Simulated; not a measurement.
## Sc on Pb(110): change of the work function

Wanted: Δφ(θ) for Sc/Pb(110), starting from the longbridge site.

Main program and level: unnamed code; plane-wave DFT, PBE, built-in PAW.

### Step 1. Starting point

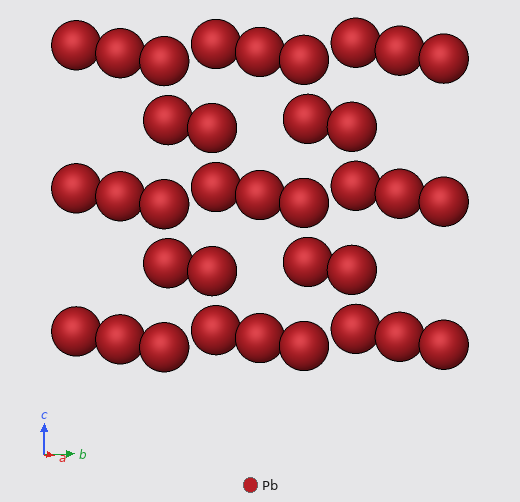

The starting structure, seen from the side, with the c axis up (lead red). 2×2×1 cells are drawn. Some periodic images of atoms are drawn too.

The cell holds 5 atoms: 5 Pb. Cell: a = 4.950 Å, b = 3.500 Å, c = 25.000 Å, α = 90.0°, β = 90.0°, γ = 90.0°. Vacuum lies along c.

### Step 2. The clean slab

The bare slab comes first, as the zero from which every change is counted. The two lowest layers are held at bulk places and the upper ones relax. The dipole correction removes the false field that a one-sided slab makes across the periodic vacuum, so each face gets a flat vacuum level of its own.

input.yaml reads:

```yaml
crystal:
  lattice:
    - [4.95, 0.0, 0.0]
    - [0.0, 3.5001785669, 0.0]
    - [0.0, 0.0, 25.0003571337]
  atoms:
    - { symbol: Pb, position: [0.0, 0.0, 0.3599948573] }
    - { symbol: Pb, position: [0.5, 0.5, 0.4299974287] }
    - { symbol: Pb, position: [0.0, 0.0, 0.5] }
    - { symbol: Pb, position: [0.5, 0.5, 0.5700025713] }
    - { symbol: Pb, position: [0.0, 0.0, 0.6400051427] }
kpoints:
  mp_grid: { grid: [6, 9, 1] }
hamiltonian:
  xc: pbe
scf:
  occupations: { method: fermi_dirac, width: 0.1 }
  convergence: { dr2_threshold: 1.0e-08 }
efield:
  axis: 3
  dipole_correction: true
  ramp_position: 0.97
  ramp_width: 0.06
relax:
  f_tol: 0.02
  max_steps: 60
  constraints: [{ sites: [0, 1] }]
output:
  write_potential: true
  write_density: true
  volumetric_format: npy
```

Started as:

```bash
> dft run input.yaml --threads 4 --pin off --max-ram 12288MiB --backend cpu --events-out ev --progress --plain --runs-dir out
```

Numbers of over 12 decimals in the logs are rounded to 6 here.

Output:

```text
Engine: dft, aarch64-unknown-linux-gnu
Pseudopotentials: kind: paw
Pseudopotential: Pb, paw, valence charge 14, recommended cutoff 420 eV (normal), Pb.paw
Functional definition: PBE
  parameter kappa = 0.804
  parameter beta = 0.066725
  exchange = pbe_x(kappa = kappa, mu = beta*pi^2/3)
  correlation = pbe_c(beta = beta)
Crystal: 5 atoms, lattice volume = 433.153 Å³
Basis set: ecut = 420 eV, 8469 PW (Γ), exchange–correlation on 72×48×360 points (8 copies of the dense FFT grid, shifted against one another)
Bands: 42, of which v1, the nominal top of the filled ones, is band 35 counted from 1 (34 counted from 0)
Symmetry: 4 space group operations
k-points: 20 of 54
Non-local potential: Pb, projectors of the file, l = 0: 2, l = 1: 2, l = 2: 2, l = 3: 2
PAW form: soft (Blöchl's): semilocal exchange-correlation on the pseudo side does not see the compensation charge
PAW one-centre angular grid: Pb, 590 points (default); XC on 64 Gauss nodes
Initial density: superposition of atomic densities (neutral atoms: chi_scale 0, normalization atom), corrected by the library's trained network
Initial wavefunctions: pseudopotential atomic-orbital guess
Functional: x = pbe(κ = 0.804, μ = 0.219515), c = pbe(β = 0.066725)
SCF iter   1: F=—  HF=-59531.308527 eV  |F-HF|=—  |Δ(HF+E_count)|=         —  Δρ=9.04e-4  dr2=2.51e-2  ethr=1.77e-3  p=0.000 e·Å  D=8.96e-15 V/Å  ΔV_dip=-0.00 eV  dr2_dipole=5.36e-8  V_vac-E_F(+/−)=3.57/3.57 eV  ⟨swp⟩=8.7  Hψ=3744  notcnv=0
efield: sawtooth ramp at fractional position 0.9700 (set: `efield.ramp_position`, or a place that a band, a saddle search or an elastic batch's reference lends), width 0.0600; the density the first Hamiltonian is built on has a dipole p = 0.000 e·Å; the dipole correction subtracts the counter field D = 8.96e-15 V/Å, which shifts the + side's vacuum level by -0.00 eV against the − side's; the planar-averaged density in the ramp window peaks in size at 7.3e-6 e/Å³
preconditioner: auto → LDOS  [metal: Δε(μ)=0.038 eV  Ē_g=15.531 eV  σ=0.100 eV  W_gap=0.09  n_scr=56 (ndim 8)  ℏωp=14.9 eV  f_vac=0.580  D(μ)=3.91/eV (n_scr^D=12)  β→1.0]
SCF iter   2: F=—  HF=-59531.309536 eV  |F-HF|=—  |Δ(HF+E_count)|=   1.01e-3  Δρ=3.46e-4  dr2=5.80e-4  ethr=3.58e-5  p=-0.000 e·Å  D=-2.64e-6 V/Å  ΔV_dip=0.00 eV  dr2_dipole=4.47e-8  V_vac-E_F(+/−)=3.64/3.64 eV  ⟨swp⟩=3.3  Hψ=1795  notcnv=0  defer=1
SCF iter   3: F=—  HF=-59531.309758 eV  |F-HF|=—  |Δ(HF+E_count)|=   2.22e-4  Δρ=2.55e-4  dr2=4.81e-4  ethr=8.28e-7  p=-0.000 e·Å  D=-9.42e-7 V/Å  ΔV_dip=0.00 eV  dr2_dipole=8.87e-10  V_vac-E_F(+/−)=3.66/3.66 eV  ⟨swp⟩=2.2  Hψ=1591  notcnv=0  defer=1
SCF iter   4: F=—  HF=-59531.309639 eV  |F-HF|=—  |Δ(HF+E_count)|=   1.19e-4  Δρ=4.75e-5  dr2=1.80e-5  ethr=6.87e-7  p=-0.000 e·Å  D=-5.70e-7 V/Å  ΔV_dip=0.00 eV  dr2_dipole=1.05e-9  V_vac-E_F(+/−)=3.67/3.67 eV  ⟨swp⟩=2.0  Hψ=1535  notcnv=0  defer=1
SCF iter   5: F=—  HF=-59531.309632 eV  |F-HF|=—  |Δ(HF+E_count)|=   6.63e-6  Δρ=1.89e-5  dr2=2.06e-6  ethr=2.58e-8  p=0.000 e·Å  D=2.22e-7 V/Å  ΔV_dip=-0.00 eV  dr2_dipole=5.69e-13  V_vac-E_F(+/−)=3.67/3.67 eV  ⟨swp⟩=2.0  Hψ=1539  notcnv=0  defer=1
SCF iter   6: F=—  HF=-59531.309660 eV  |F-HF|=—  |Δ(HF+E_count)|=   2.79e-5  Δρ=4.54e-6  dr2=2.53e-7  ethr=2.95e-9  p=0.000 e·Å  D=1.64e-7 V/Å  ΔV_dip=-0.00 eV  dr2_dipole=3.57e-12  V_vac-E_F(+/−)=3.67/3.67 eV  ⟨swp⟩=2.0  Hψ=1545  notcnv=0  defer=1
SCF iter   7: F=—  HF=-59531.309660 eV  |F-HF|=—  |Δ(HF+E_count)|=   1.06e-7  Δρ=1.02e-6  dr2=1.09e-8  ethr=3.62e-10  p=0.000 e·Å  D=4.84e-8 V/Å  ΔV_dip=-0.00 eV  dr2_dipole=1.59e-13  V_vac-E_F(+/−)=3.67/3.67 eV  ⟨swp⟩=2.9  Hψ=1638  notcnv=0  defer=1
SCF iter   8: F=-59531.309660 eV  HF=-59531.309660 eV  |F-HF|=4.37e-11  |Δ(HF+E_count)|=   1.26e-8  Δρ=2.81e-7  dr2=5.90e-10  ethr=1.43e-11  p=0.000 e·Å  D=8.51e-9 V/Å  ΔV_dip=-0.00 eV  dr2_dipole=3.32e-15  V_vac-E_F(+/−)=3.67/3.67 eV  ⟨swp⟩=9.2  Hψ=5533  notcnv=0
SCF 1 converged in 8 iterations: F = -59531.309660 eV  dr2 = 5.90e-10
  greatest PAW one-centre occupation: 0.979 electrons in one spin orbital (limit 2), on the Pb atom at site 4 (counted from 0), in its partial waves of l = 2
relax step   1: F+E_penalty+E_count = -59531.30966026 eV  Δ(F+E_penalty+E_count) = +0.000e0 eV  max|allowed force component| = 3.240e-1 eV/Å  Δτ_max = 0.0000 Å  (8 SCF iters, accepted)
Initial density: handed on by an earlier stage of this run
Initial wavefunctions: those handed on with the density
iter 1 solved again at ethr=1.41e-5 eV; its pass at ethr=3.10e-3 eV (dr2=9.86e-3 eV) is discarded
SCF iter   1: F=—  HF=-59531.335035 eV  |F-HF|=—  |Δ(HF+E_count)|=         —  Δρ=5.66e-4  dr2=1.09e-2  ethr=1.41e-5  p=0.000 e·Å  D=8.07e-8 V/Å  ΔV_dip=-0.00 eV  dr2_dipole=3.39e-3  V_vac-E_F(+/−)=3.68/3.68 eV  ⟨swp⟩=2.0  Hψ=2994  notcnv=0  defer=2
efield: sawtooth ramp at fractional position 0.9700 (set: `efield.ramp_position`, or a place that a band, a saddle search or an elastic batch's reference lends), width 0.0600; the density the first Hamiltonian is built on has a dipole p = 0.000 e·Å; the dipole correction subtracts the counter field D = 8.07e-8 V/Å, which shifts the + side's vacuum level by -0.00 eV against the − side's; the planar-averaged density in the ramp window peaks in size at 4.5e-7 e/Å³
preconditioner: auto → LDOS  [metal: Δε(μ)=0.011 eV  Ē_g=15.551 eV  σ=0.100 eV  W_gap=0.03  n_scr=56 (ndim 8)  ℏωp=14.9 eV  f_vac=0.581  D(μ)=3.94/eV (n_scr^D=12)  β→1.0]
SCF iter   2: F=—  HF=-59531.334228 eV  |F-HF|=—  |Δ(HF+E_count)|=   8.07e-4  Δρ=1.55e-4  dr2=8.50e-4  ethr=1.41e-5  p=-0.002 e·Å  D=-8.05e-4 V/Å  ΔV_dip=0.02 eV  dr2_dipole=2.88e-4  V_vac-E_F(+/−)=3.69/3.67 eV  ⟨swp⟩=1.5  Hψ=848  notcnv=0  defer=2
SCF iter   3: F=—  HF=-59531.334272 eV  |F-HF|=—  |Δ(HF+E_count)|=   4.33e-5  Δρ=1.08e-4  dr2=7.84e-5  ethr=1.21e-6  p=-0.002 e·Å  D=-8.61e-4 V/Å  ΔV_dip=0.02 eV  dr2_dipole=7.25e-6  V_vac-E_F(+/−)=3.69/3.67 eV  ⟨swp⟩=3.0  Hψ=1617  notcnv=0  defer=2
SCF iter   4: F=—  HF=-59531.334250 eV  |F-HF|=—  |Δ(HF+E_count)|=   2.20e-5  Δρ=2.41e-5  dr2=8.84e-6  ethr=1.12e-7  p=-0.002 e·Å  D=-8.13e-4 V/Å  ΔV_dip=0.02 eV  dr2_dipole=1.20e-6  V_vac-E_F(+/−)=3.69/3.67 eV  ⟨swp⟩=2.0  Hψ=1539  notcnv=0  defer=2
SCF iter   5: F=—  HF=-59531.334281 eV  |F-HF|=—  |Δ(HF+E_count)|=   3.18e-5  Δρ=5.79e-6  dr2=4.61e-7  ethr=1.26e-8  p=-0.002 e·Å  D=-7.61e-4 V/Å  ΔV_dip=0.02 eV  dr2_dipole=3.38e-9  V_vac-E_F(+/−)=3.69/3.67 eV  ⟨swp⟩=2.9  Hψ=1583  notcnv=0  defer=2
SCF iter   6: F=—  HF=-59531.334281 eV  |F-HF|=—  |Δ(HF+E_count)|=   7.40e-8  Δρ=2.87e-6  dr2=6.06e-8  ethr=6.59e-10  p=-0.002 e·Å  D=-7.18e-4 V/Å  ΔV_dip=0.02 eV  dr2_dipole=4.79e-9  V_vac-E_F(+/−)=3.69/3.67 eV  ⟨swp⟩=2.8  Hψ=1572  notcnv=0  defer=2
SCF iter   7: F=-59531.334281 eV  HF=-59531.334281 eV  |F-HF|=3.74e-9  |Δ(HF+E_count)|=   2.82e-9  Δρ=5.51e-7  dr2=2.33e-9  ethr=1.43e-11  p=-0.002 e·Å  D=-7.02e-4 V/Å  ΔV_dip=0.02 eV  dr2_dipole=3.54e-10  V_vac-E_F(+/−)=3.69/3.67 eV  ⟨swp⟩=9.9  Hψ=6214  notcnv=0
SCF 2 converged in 7 iterations: F = -59531.334281 eV  dr2 = 2.33e-9
  greatest PAW one-centre occupation: 0.979 electrons in one spin orbital (limit 2), on the Pb atom at site 0 (counted from 0), in its partial waves of l = 2
relax step   2: F+E_penalty+E_count = -59531.33428150 eV  Δ(F+E_penalty+E_count) = -2.462e-2 eV  max|allowed force component| = 9.831e-2 eV/Å  Δτ_max = 0.1002 Å  (7 SCF iters, accepted)
SCF iter   1: F=—  HF=-59531.337286 eV  |F-HF|=—  |Δ(HF+E_count)|=         —  Δρ=2.97e-4  dr2=9.08e-4  ethr=3.44e-5  p=-0.002 e·Å  D=-7.02e-4 V/Å  ΔV_dip=0.02 eV  dr2_dipole=2.04e-4  V_vac-E_F(+/−)=3.69/3.68 eV  ⟨swp⟩=3.8  Hψ=2238  notcnv=0  defer=3
efield: sawtooth ramp at fractional position 0.9700 (set: `efield.ramp_position`, or a place that a band, a saddle search or an elastic batch's reference lends), width 0.0600; the density the first Hamiltonian is built on has a dipole p = -0.002 e·Å; the dipole correction subtracts the counter field D = -7.02e-4 V/Å, which shifts the + side's vacuum level by +0.02 eV against the − side's; the planar-averaged density in the ramp window peaks in size at 5.2e-7 e/Å³
preconditioner: auto → LDOS  [metal: Δε(μ)=0.014 eV  Ē_g=15.566 eV  σ=0.100 eV  W_gap=0.03  n_scr=56 (ndim 8)  ℏωp=14.9 eV  f_vac=0.582  D(μ)=3.95/eV (n_scr^D=12)  β→1.0]
SCF iter   2: F=—  HF=-59531.337177 eV  |F-HF|=—  |Δ(HF+E_count)|=   1.09e-4  Δρ=8.02e-5  dr2=5.76e-5  ethr=1.30e-6  p=-0.003 e·Å  D=-1.13e-3 V/Å  ΔV_dip=0.03 eV  dr2_dipole=3.45e-6  V_vac-E_F(+/−)=3.70/3.67 eV  ⟨swp⟩=2.0  Hψ=1201  notcnv=0  defer=3
SCF iter   3: F=—  HF=-59531.337190 eV  |F-HF|=—  |Δ(HF+E_count)|=   1.26e-5  Δρ=4.85e-5  dr2=1.71e-5  ethr=8.23e-8  p=-0.003 e·Å  D=-1.15e-3 V/Å  ΔV_dip=0.03 eV  dr2_dipole=2.49e-7  V_vac-E_F(+/−)=3.70/3.67 eV  ⟨swp⟩=2.0  Hψ=1555  notcnv=0  defer=3
SCF iter   4: F=—  HF=-59531.337192 eV  |F-HF|=—  |Δ(HF+E_count)|=   2.30e-6  Δρ=1.69e-5  dr2=1.97e-6  ethr=2.44e-8  p=-0.003 e·Å  D=-1.13e-3 V/Å  ΔV_dip=0.03 eV  dr2_dipole=6.23e-9  V_vac-E_F(+/−)=3.70/3.67 eV  ⟨swp⟩=2.0  Hψ=1550  notcnv=0  defer=3
SCF iter   5: F=—  HF=-59531.337224 eV  |F-HF|=—  |Δ(HF+E_count)|=   3.16e-5  Δρ=3.86e-6  dr2=1.31e-7  ethr=2.81e-9  p=-0.003 e·Å  D=-1.11e-3 V/Å  ΔV_dip=0.03 eV  dr2_dipole=2.23e-8  V_vac-E_F(+/−)=3.70/3.67 eV  ⟨swp⟩=2.0  Hψ=1498  notcnv=0  defer=3
SCF iter   6: F=—  HF=-59531.337224 eV  |F-HF|=—  |Δ(HF+E_count)|=   3.14e-8  Δρ=1.68e-6  dr2=2.43e-8  ethr=1.87e-10  p=-0.003 e·Å  D=-1.09e-3 V/Å  ΔV_dip=0.03 eV  dr2_dipole=2.19e-10  V_vac-E_F(+/−)=3.70/3.67 eV  ⟨swp⟩=2.0  Hψ=1549  notcnv=0  defer=3
SCF iter   7: F=-59531.337224 eV  HF=-59531.337224 eV  |F-HF|=1.80e-9  |Δ(HF+E_count)|=   5.62e-9  Δρ=3.54e-7  dr2=1.12e-9  ethr=1.43e-11  p=-0.003 e·Å  D=-1.09e-3 V/Å  ΔV_dip=0.03 eV  dr2_dipole=1.92e-10  V_vac-E_F(+/−)=3.70/3.67 eV  ⟨swp⟩=9.5  Hψ=5708  notcnv=0
SCF 3 converged in 7 iterations: F = -59531.337224 eV  dr2 = 1.12e-9
relax step   3: F+E_penalty+E_count = -59531.33722378 eV  Δ(F+E_penalty+E_count) = -2.942e-3 eV  max|allowed force component| = 1.296e-2 eV/Å  Δτ_max = 0.0374 Å  (7 SCF iters, accepted)
NSCF: frozen V_eff on 20 k-points
the band table was solved once a step of the walk had ended and its energy, with any forces and stress, was formed, with the checks that follow a solve (4236 applications of the Hamiltonian). They found nothing against the state; the energy, forces and stress were not computed again (output.eigenvalues in the input reference)
WARN: The output density's exchange-correlation potential varies sharply where the density is thin. Do not read a vacuum level from v_tot or v_xc, or from such a field of the output density. On a cell that repeats whose density bears no net charge and no dipole along the vacuum's axis use v_es (v_loc + v_h of the components); under efield.dipole_correction with no amplitude use v_es + v_field, which holds any externa [...]
SCF converged after 7 iterations
Free energy (F): -59531.337224 eV
Harris-Foulkes:  -59531.337224 eV  (|F-HF|=1.80e-9)
Internal energy: -59531.217608 eV  (E = F + TS)
E sigma→0 (E₀):  -59531.277416 eV
Entropy (-TS):   -0.119615 eV (-23.923 meV/atom)
Fermi energy:    1.449110 eV
Dipole field:    D = -0.001073 V/Å  (p = -0.002570 e·Å, saw-weighted, corrected)
Work function:   Φ+ = 3.6981 eV   Φ− = 3.6713 eV
Levels:          The Fermi level and band energies are counted from a zero that moves with the ramp; work functions are not
--- Per-component energies (eV) ---
  E_band       = -846.001258
  E_kinetic    = 1441.341269
  E_local      = -50659.056200  (includes V_loc(G=0)·N_el)
  E_nonlocal   = 1747.590114
  E_hartree    = 24478.520930
  E_xc         = -1101.375292
  E_vxc        = -658.990617  (∫ρ·V_xc dr)
  E_paw        = -52027.904077  (= ΣΔE_a)
  E_vpaw       = -1673.925556  (= ΣTr[D̂ρ^β])
  E_aug_tail   = 0.000243  (compensation charges beyond the density's cutoff)
  E_efield     = 0.000001  (sawtooth field / dipole correction)
  E_vefield    = 0.001088  (∫n·V_field dr)
  E_ewald      = 16589.665404
  E_smearing   = -0.119615  (= −TS)
  E_closure    = 0.000000  (closes the sum)
  Σ components = -59531.337224   (vs F -59531.337224, Δ=0.00e0)
--- Forces (eV/Å), atoms counted from 1 ---
  atom   1  Pb     0.00000000     0.00000000     0.22668086
  atom   2  Pb     0.00000000     0.00000000    -0.22507630
  atom   3  Pb     0.00000000     0.00000000    -0.01295983
  atom   4  Pb     0.00000000     0.00000000     0.00259873
  atom   5  Pb     0.00000000     0.00000000     0.00875680
  max |Σ_I F_I| component: 2.61e-7 eV/Å
--- Band table (eV; the first three rows and the last of 20) ---
  k-point 0: bands = [... 31 lower, -0.0954, 0.0669, 0.5492, 1.9367, 2.0225, 2.2347, 3.9987, 4.3182, ... 3 higher]
  k-point 1: bands = [... 31 lower, 0.0817, 0.1172, 0.6413, 1.9788, 2.1630, 2.3799, 2.7503, 3.7768, ... 3 higher]
  k-point 2: bands = [... 31 lower, 0.0167, 0.5267, 0.6002, 1.1348, 2.0372, 2.1432, 2.5579, 2.8464, ... 3 higher]
  k-point 19: bands = [... 31 lower, -2.0262, -1.0827, -0.9651, 0.2260, 0.8160, 0.8752, 2.4011, 2.8905, ... 3 higher]
--- Relaxed structure (3 steps of the walk, 3 accepted, 0 SCFs on fresh bases) ---
  F+E_penalty+E_count = -59531.33722378 eV   max|allowed force component| = 1.296e-2 eV/Å
  atoms:
    - { symbol: Pb, position: [0.0, 0.0, 0.359995] }
    - { symbol: Pb, position: [0.5, 0.5, 0.429997] }
    - { symbol: Pb, position: [0.0, 0.0, 0.500185] }
    - { symbol: Pb, position: [0.5, 0.5, 0.575207] }
    - { symbol: Pb, position: [0.0, 0.0, 0.637503] }
```

It took 26 s on 4 threads of Arm Neoverse V1, shared host; peak memory 0.86 GiB; 99 s of CPU time.

Step by step:

| step | energy less that of the first step (eV) | largest force component (eV/Å) |
| --- | --- | --- |
| 1 | 0.0000 | 0.3240 |
| 2 | -0.0246 | 0.0983 |
| 3 | -0.0276 | 0.0130 |

The run keeps the 4 symmetry operations that it works with, so distortions that break them were not tested.

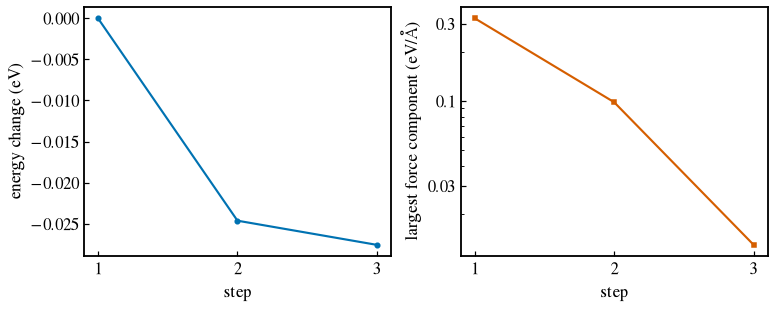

Energy and largest force along the relaxation.

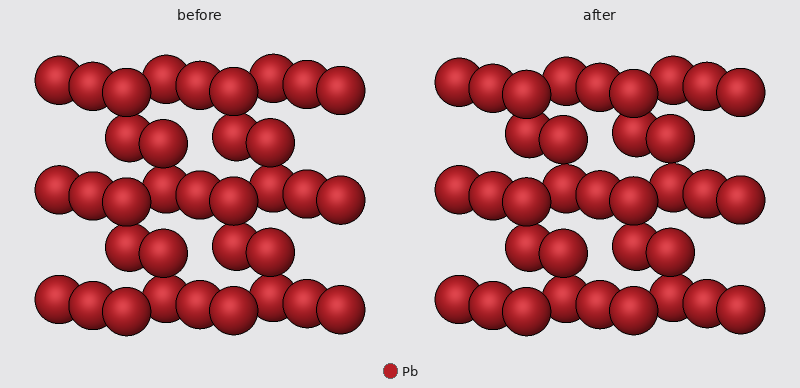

The structure before and after the relaxation, drawn at the same scale.

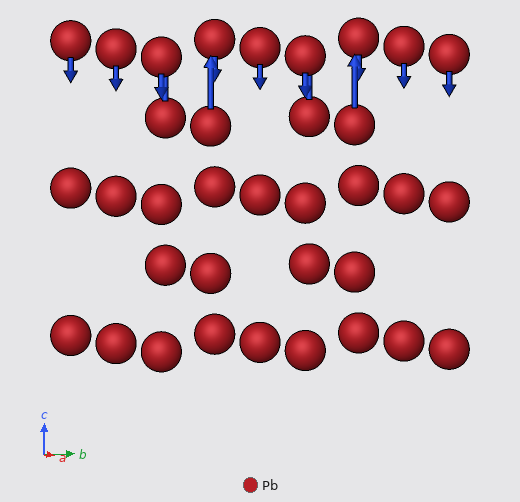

Displacements in the relaxation, exaggerated; the longest in the cell stands for 0.13 Å. 2×2×1 cells are drawn. Some periodic images of atoms are drawn too.

The atoms that moved most (Å):

| atom | dx | dy | dz | length |
| --- | --- | --- | --- | --- |
| Pb4 | 0.000 | 0.000 | 0.130 | 0.130 |
| Pb5 | 0.000 | 0.000 | -0.063 | 0.063 |

Final coordinates:

```cif
data_structure
_symmetry_space_group_name_H-M 'P 1'
_symmetry_Int_Tables_number 1
_cell_length_a 4.9500
_cell_length_b 3.5002
_cell_length_c 25.0004
_cell_angle_alpha 90.000
_cell_angle_beta 90.000
_cell_angle_gamma 90.000
_cell_volume 433.15
loop_
_atom_site_label
_atom_site_type_symbol
_atom_site_fract_x
_atom_site_fract_y
_atom_site_fract_z
_atom_site_occupancy
Pb1 Pb 0.00000 0.00000 0.35999 1
Pb2 Pb 0.50000 0.50000 0.43000 1
Pb3 Pb 0.00000 0.00000 0.50018 1
Pb4 Pb 0.50000 0.50000 0.57521 1
Pb5 Pb 0.00000 0.00000 0.63750 1
```

This step gave:

```yaml
energy_at_zero_smearing: -59531.2774 eV
work_function_upper_face: 3.698 eV
work_function_lower_face: 3.671 eV
dipole_along_the_normal: -0.002570 e·Å
step_between_the_vacuum_levels: 0.02684 eV
```

Running mean over 1.75 Å of the planar mean; the ramp of the sawtooth is left out. Table of electron's electrostatic potential energy less the Fermi level by z:

| z (Å) | electron's electrostatic potential energy less the Fermi level (eV) |
| --- | --- |
| 4 | 3.67 |
| 5 | 3.67 |
| 6 | 3.63 |
| 7 | 3.22 |
| 8 | -0.316 |
| 9 | -4.77 |
| 10 | -5.44 |
| 11 | -5.45 |
| 12 | -5.47 |
| 13 | -4.96 |
| 14 | -5.13 |
| 15 | -6.43 |
| 16 | -5.09 |
| 17 | 0.0124 |
| 18 | 3.31 |
| 19 | 3.66 |
| 20 | 3.69 |
| 21 | 3.70 |

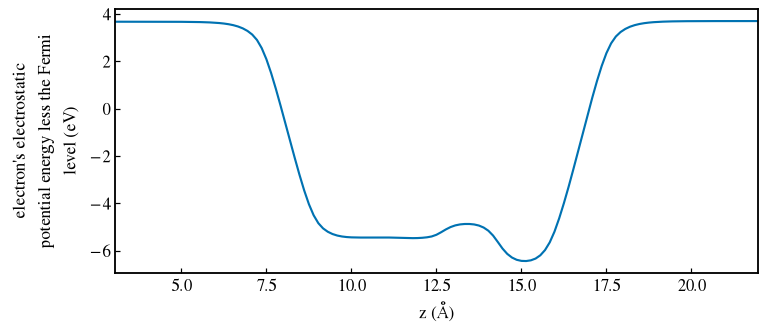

Electron's electrostatic potential energy less the Fermi level, plotted against z.

The relaxation took 3 steps and lowered the energy by 0.028 eV; the largest force on the free atoms ends at 0.013 eV/Å.

The work function of the upper face is 3.70 eV.

(Continued in part 2 of 5.)

[Logs are printed without paths, hosts, clocks, repeated set-up lines and the standing remarks that a program may print on its own settings, such as how far it seeks lower states.]

[Hosts, paths, dates, database ids (printed as entryN), source tags and the programs' standing remarks are cut or masked in the printed files.]

[Maps of the electrostatic potential energy from the program leave out the sawtooth potential of an applied field or a dipole correction, so their vacuum need not be flat; planar profiles and work functions include it.]
